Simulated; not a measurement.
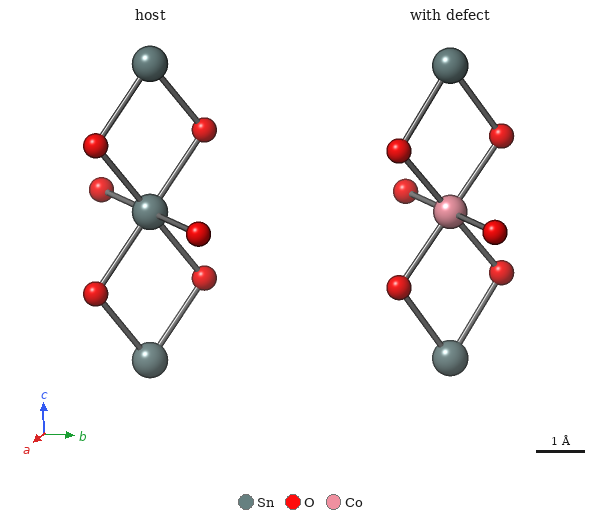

Left: perfect SnO$_{2}$. Right: the same region with one point defect, after relaxing the atoms in a supercell of 72 sites. Style: ball-and-stick. Shown: the atoms within 3.3 Å of one point, slightly off an axis.

Method: DFT, PBEsol, PAW, plane waves. (plane-wave cutoff 420 eV; k-point mesh 1 × 1 × 1; mesh shifted by (0.25, 0.25, 0.25); collinear spin) Fermi-Dirac smearing of 0.01 eV. The axes drawn are those of the host's conventional cell.

**What kind of defect was made?**

A tin atom is replaced by cobalt.

The charge state of the cell is 0.

**How does the lattice respond?**

In the host the Sn atom has 6 O at 2.07 Å; the Co atom ends with 6 O at 1.91 to 1.93 Å. Of the host's atoms, an oxygen atom moves furthest from its site, by 0.16 Å. The cell's net moment is 1.00 μB.

Time and hardware: the PBEsol relaxation behind this (72 atoms in its input) needed 14 s on one NVIDIA GB300 GPU, with 8 threads of Arm Neoverse V2. The machine was shared, and the program was a development build.
